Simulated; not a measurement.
**Run report: Ti, geometry relaxation (part 1 of 2)**

The run: geometry relaxation of Ti (P6₃/mmc, 2 atoms in the cell). Method and program: DFT, PBE, PAW with the program's default frozen-core files, scalar-relativistic, no spin polarisation.

The structure was built on a prototype by a generator; it need not be a known phase. It belongs to a series of runs on one base structure; here: bulk cell relaxed. Figures and captions count atoms from 1; the log counts them from 0 in places.

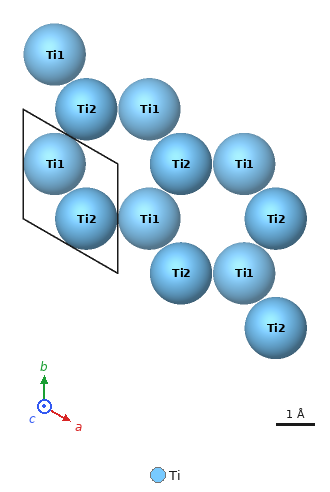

**Figure 1.** The input geometry (spheres-only view of the cell of the calculation, repeated 3 × 2 × 1, along the c axis; atoms are numbered from 1 in the order of the input).

Results in brief

- outcome: converged
- space group (tolerance 0.01 Å): P6₃/mmc (194)
- electrons treated: 24
- free energy: −4999.3423 eV
- Fermi energy: 13.360 eV
- pressure: −0.01 GPa
- final volume: 34.79 Å³
- largest force (length of the vector) at the end: under 0.001 eV/Å
- final cell: a = 2.940 Å, b = 2.940 Å, c = 4.648 Å, α = 90.00°, β = 90.00°, γ = 120.00°
- hardware: 1 thread of Intel Xeon (Sapphire Rapids), 64 GiB of memory available, shared host
- wall time: 9.8 s
- peak memory: 0.43 GiB

Input
```yaml
crystal:
  lattice:
    - [2.9162152113, 0.0, 0.0]
    - [-1.4581076057, 2.5255164559, 0.0]
    - [0.0, 0.0, 4.7242686424]
  atoms:
    - { symbol: Ti, position: [0.3333333333, 0.6666666667, 0.25] }
    - { symbol: Ti, position: [0.6666666667, 0.3333333333, 0.75] }
kpoints:
  mp_grid: { grid: [17, 17, 9] }
scf:
  occupations: { method: fermi_dirac, width: 0.05 }
hamiltonian:
  xc: pbe
  pseudopotentials: { kind: paw }
output:
  forces: true
  stress: true
  write_density: true
  write_potential: true
  elf: true
  volumetric_format: npy
relax:
  f_tol: 0.005
  max_steps: 40
  cell: {}
```

Run as:
```bash
dft run input.yaml --threads 1 --pin off --max-ram 3584MiB --backend cpu --events-out ev --progress --plain --runs-dir out
```

Log
```
Engine: dft, x86_64-unknown-linux-gnu
Pseudopotentials: kind: paw
Pseudopotential: Ti, paw, valence charge 12, recommended cutoff 420 eV (normal), Ti.paw
Functional definition: PBE
  parameter kappa = 0.804
  parameter beta = 0.06672455060314922
  exchange = pbe_x(kappa = kappa, mu = beta*pi^2/3)
  correlation = pbe_c(beta = beta)
Crystal: 2 atoms, lattice volume = 34.794 Å³
Basis set: ecut = 420 eV, 687 PW (Γ), exchange–correlation on 40×40×64 points (8 copies of the dense FFT grid, shifted against one another)
Bands: 16, of which v1, the nominal top of the filled ones, is band 12 counted from 1 (11 counted from 0)
Symmetry: 24 space group operations
Space group: P63/mmc (ITA 194), of the structure as read, at distance tolerance 3.3e-5 Å
k-points: 165 of 2601
Non-local potential: Ti, projectors of the file, l = 0: 3, l = 1: 2, l = 2: 3, l = 3: 1
PAW form: soft (Blöchl's): semilocal exchange-correlation on the pseudo side does not see the compensation charge
PAW one-centre angular grid: Ti, 590 points (default); XC on 64 Gauss nodes
Initial density: superposition of atomic densities (neutral atoms: chi_scale 0, normalization atom), corrected by the library's trained network
Initial wavefunctions: pseudopotential atomic-orbital guess
Functional: x = pbe(κ = 0.804, μ = 0.2195149727645171), c = pbe(β = 0.06672455060314922)
SCF iter   1: F=—  HF=-4999.338021 eV  |F-HF|=—  |Δ(HF+E_count)|=         —  Δρ=4.46e-3  dr2=2.99e-3  ethr=1.77e-3  ⟨swp⟩=4.1  Hψ=10728  notcnv=0
preconditioner: auto → none  [metal: Δε(μ)=0.015 eV  Ē_g=2.826 eV  σ=0.050 eV  W_gap=0.07  n_scr=8 (ndim 8)  ℏωp=17.8 eV  f_vac=0.000  D(μ)=2.00/eV (n_scr^D=22)  sad-step TF]
SCF iter   2: F=—  HF=-4999.337459 eV  |F-HF|=—  |Δ(HF+E_count)|=   5.61e-4  Δρ=2.32e-3  dr2=8.70e-4  ethr=1.25e-5  ⟨swp⟩=1.0  Hψ=3968  notcnv=0
SCF iter   3: F=—  HF=-4999.337692 eV  |F-HF|=—  |Δ(HF+E_count)|=   2.33e-4  Δρ=2.88e-4  dr2=1.23e-5  ethr=3.63e-6  ⟨swp⟩=2.3  Hψ=3694  notcnv=0
SCF iter   4: F=—  HF=-4999.337744 eV  |F-HF|=—  |Δ(HF+E_count)|=   5.28e-5  Δρ=9.04e-5  dr2=2.46e-6  ethr=5.12e-8  ⟨swp⟩=2.2  Hψ=4410  notcnv=0
iter 5 did not close the SCF: its close was put off for the readings that it lacked (scf_convergence_deferred on its scf_iter line)
SCF iter   5: F=-4999.337744 eV  HF=-4999.337744 eV  |F-HF|=2.42e-9  |Δ(HF+E_count)|=   7.31e-7  Δρ=8.52e-6  dr2=1.51e-8  ethr=1.03e-8  ⟨swp⟩=2.9  Hψ=5050  notcnv=0
SCF iter   6: F=-4999.337744 eV  HF=-4999.337744 eV  |F-HF|=1.09e-11  |Δ(HF+E_count)|=   5.95e-9  Δρ=6.79e-7  dr2=9.10e-11  ethr=6.30e-11  ⟨swp⟩=4.0  Hψ=12539  notcnv=0
SCF 1 converged in 6 iterations: F = -4999.337744 eV  dr2 = 9.10e-11
  greatest PAW one-centre occupation: 0.999 electrons in one spin orbital (limit 2), on the Ti atom at site 1 (counted from 0), in its partial waves of l = 0
relax step   1: F+E_penalty+E_count = -4999.33774376 eV  Δ(F+E_penalty+E_count) = +0.000e0 eV  max|allowed force component| = 7.401e-17 eV/Å  Δτ_max = 0.0000 Å  P = -0.025 GPa  Ω = 34.794 Å³  (6 SCF iters, dr2 threshold 1.00e-7 eV, accepted)
Crystal: 2 atoms, lattice volume = 34.791 Å³
Initial density: handed on by an earlier stage of this run
Initial wavefunctions: those handed on with the density
iter 1 solved again at ethr=4.43e-7 eV; its pass at ethr=3.10e-3 eV (dr2=1.06e-4 eV) is discarded
SCF iter   1: F=—  HF=-4999.342331 eV  |F-HF|=—  |Δ(HF+E_count)|=         —  Δρ=9.02e-4  dr2=1.14e-4  ethr=4.43e-7  ⟨swp⟩=2.2  Hψ=19962  notcnv=0
preconditioner: auto → none  [metal: Δε(μ)=0.004 eV  Ē_g=2.823 eV  σ=0.050 eV  W_gap=0.02  n_scr=8 (ndim 8)  ℏωp=17.8 eV  f_vac=0.000  D(μ)=1.96/eV (n_scr^D=22)]
SCF iter   2: F=—  HF=-4999.342344 eV  |F-HF|=—  |Δ(HF+E_count)|=   1.33e-5  Δρ=4.38e-4  dr2=1.81e-5  ethr=4.43e-7  ⟨swp⟩=1.0  Hψ=2640  notcnv=0
SCF iter   3: F=—  HF=-4999.342353 eV  |F-HF|=—  |Δ(HF+E_count)|=   8.51e-6  Δρ=5.46e-5  dr2=2.21e-7  ethr=7.52e-8  ⟨swp⟩=2.1  Hψ=3095  notcnv=0
iter 4 did not close the SCF: its close was put off for the readings that it lacked (scf_convergence_deferred on its scf_iter line)
SCF iter   4: F=-4999.342353 eV  HF=-4999.342353 eV  |F-HF|=1.75e-9  |Δ(HF+E_count)|=   2.80e-7  Δρ=8.44e-6  dr2=1.02e-8  ethr=9.21e-10  ⟨swp⟩=3.0  Hψ=4970  notcnv=0
iter 5 did not close the SCF: its close was put off for the readings that it lacked (scf_convergence_deferred on its scf_iter line)
SCF iter   5: F=-4999.342353 eV  HF=-4999.342353 eV  |F-HF|=1.21e-9  |Δ(HF+E_count)|=   4.96e-9  Δρ=2.25e-6  dr2=1.46e-9  ethr=4.23e-11  ⟨swp⟩=2.0  Hψ=4243  notcnv=0
SCF iter   6: F=-4999.342353 eV  HF=-4999.342353 eV  |F-HF|=3.64e-12  |Δ(HF+E_count)|=  4.15e-10  Δρ=1.83e-7  dr2=6.32e-12  ethr=6.06e-12  ⟨swp⟩=3.4  Hψ=12537  notcnv=0
SCF 2 converged in 6 iterations: F = -4999.342353 eV  dr2 = 6.32e-12
relax step   2: F+E_penalty+E_count = -4999.34235315 eV  Δ(F+E_penalty+E_count) = -4.609e-3 eV  max|allowed force component| = 1.295e-16 eV/Å  Δτ_max = 0.0000 Å  P = -0.010 GPa  Ω = 34.791 Å³  energy of the carried Pulay correction = +3.240e-6 eV  (6 SCF iters, dr2 threshold 2.00e-7 eV, accepted)
Initial wavefunctions: pseudopotential atomic-orbital guess (no wavefunctions were taken with the density)
iter 1 solved again at ethr=9.36e-10 eV; its pass at ethr=3.10e-3 eV (dr2=2.25e-7 eV) is discarded
SCF iter   1: F=—  HF=-4999.342333 eV  |F-HF|=—  |Δ(HF+E_count)|=         —  Δρ=8.62e-5  dr2=6.53e-8  ethr=9.36e-10  ⟨swp⟩=3.0  Hψ=18715  notcnv=0
preconditioner: auto → none  [metal: Δε(μ)=0.006 eV  Ē_g=2.823 eV  σ=0.050 eV  W_gap=0.03  n_scr=8 (ndim 8)  ℏωp=17.8 eV  f_vac=0.000  D(μ)=1.96/eV (n_scr^D=22)]
SCF iter   2: F=—  HF=-4999.342343 eV  |F-HF|=—  |Δ(HF+E_count)|=   9.87e-6  Δρ=4.30e-5  dr2=1.58e-8  ethr=2.72e-10  ⟨swp⟩=1.1  Hψ=2744  notcnv=0
SCF iter   3: F=—  HF=-4999.342345 eV  |F-HF|=—  |Δ(HF+E_count)|=   1.57e-6  Δρ=1.17e-6  dr2=2.29e-10  ethr=6.59e-11  ⟨swp⟩=1.1  Hψ=2683  notcnv=0
iter 4 did not close the SCF: its close was put off for the readings that it lacked (scf_convergence_deferred on its scf_iter line)
SCF iter   4: F=-4999.342345 eV  HF=-4999.342345 eV  |F-HF|=3.91e-11  |Δ(HF+E_count)|=  3.85e-10  Δρ=3.63e-7  dr2=9.93e-12  ethr=1.00e-12  ⟨swp⟩=2.7  Hψ=4780  notcnv=0
iter 5 did not close the SCF: its close was put off for the readings that it lacked (scf_convergence_deferred on its scf_iter line)
SCF iter   5: F=-4999.342345 eV  HF=-4999.342345 eV  |F-HF|=9.09e-13  |Δ(HF+E_count)|=  4.09e-11  Δρ=6.67e-8  dr2=8.92e-13  ethr=1.00e-12  ⟨swp⟩=1.0  Hψ=2640  notcnv=0
iter 6 did not close the SCF: its close was put off for the readings that it lacked (scf_convergence_deferred on its scf_iter line)
SCF iter   6: F=-4999.342345 eV  HF=-4999.342345 eV  |F-HF|=0.00e0  |Δ(HF+E_count)|=    0.00e0  Δρ=1.61e-8  dr2=2.83e-14  ethr=1.00e-12  ⟨swp⟩=1.0  Hψ=2640  notcnv=0
iter 7 did not close the SCF: its close was put off for the readings that it lacked (scf_convergence_deferred on its scf_iter line)
SCF iter   7: F=-4999.342345 eV  HF=-4999.342345 eV  |F-HF|=1.82e-12  |Δ(HF+E_count)|=  1.82e-12  Δρ=1.80e-9  dr2=3.70e-16  ethr=1.00e-12  ⟨swp⟩=1.0  Hψ=2640  notcnv=0
SCF iter   8: F=-4999.342345 eV  HF=-4999.342345 eV  |F-HF|=0.00e0  |Δ(HF+E_count)|=  1.82e-12  Δρ=1.64e-10  dr2=3.58e-18  ethr=1.00e-12  ⟨swp⟩=1.6  Hψ=6277  notcnv=0
SCF 3 converged in 8 iterations: F = -4999.342345 eV  dr2 = 3.58e-18
relax step   3: F+E_penalty+E_count = -4999.34234468 eV  Δ(F+E_penalty+E_count) = +8.465e-6 eV  max|allowed force component| = 1.295e-16 eV/Å  Δτ_max = 0.0000 Å  P = -0.009 GPa  Ω = 34.791 Å³  stress off target by 1.70e-2 GPa  SCF on the basis re-selected at this cell (its energy is not comparable with the rows above)  (8 SCF iters)
```

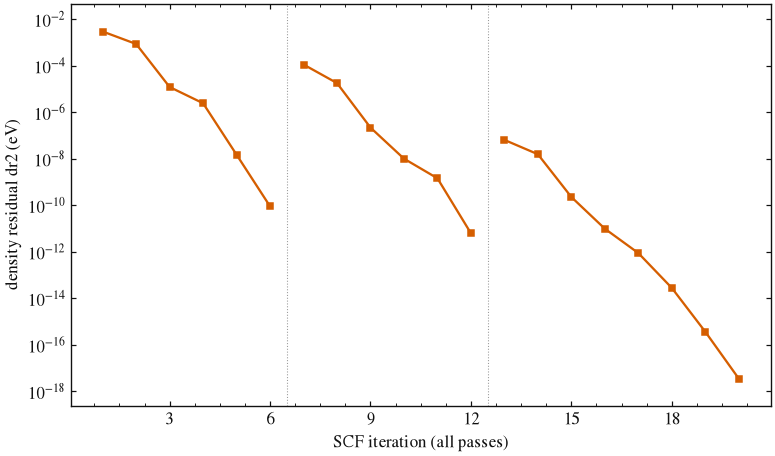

**Figure 2.** Convergence of the self-consistent field: density residual dr2 against the SCF iteration. The dotted lines part the SCF passes of the relaxation: geometry steps, rejected trials and re-solves on a re-selected basis. The passes take 6, 6 and 8 iterations.

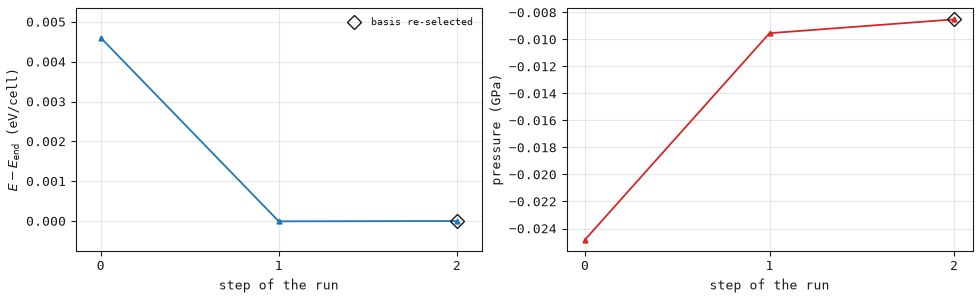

**Figure 3.** Progress of the relaxation, step by step (the first geometry is step 0 here and step 1 in the log).

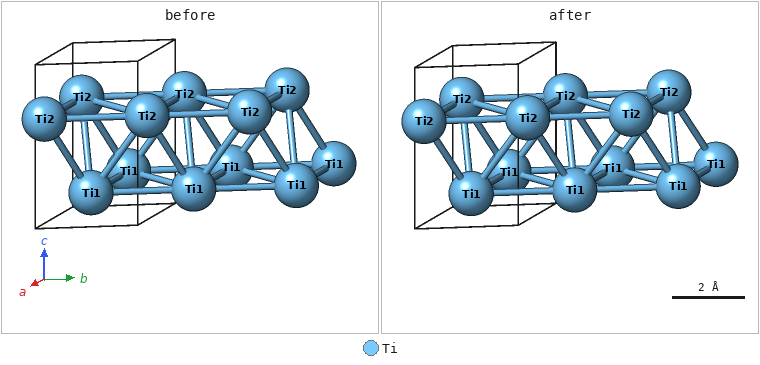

**Figure 4.** Before (left) and after (right) the relaxation, at one scale (ball-and-stick view of the cell of the calculation, repeated 2 × 3 × 1, seen slightly off an axis). After 1 geometry step the energy has fallen by 4.6 meV per cell of the calculation. All forces vanish by symmetry, so only the cell relaxes. The pressure goes from −0.02 to −0.01 GPa. The atoms keep their places relative to the cell (all moves are under 0.005 Å). The drawn cell changes at constant volume: a = b 2.916 → 2.940 Å (+0.8 %), c 4.724 → 4.648 Å (−1.6 %). Distances before and after: Ti1–Ti1 2.916 → 2.940 Å, Ti1–Ti2 2.901 → 2.878 Å. The space group stays P6_3/mmc (No. 194). A last SCF at the same geometry on a re-selected plane-wave basis shifts the energy by +0.0 meV per cell of the calculation. (Atoms are counted from 1 in the order of the input.)
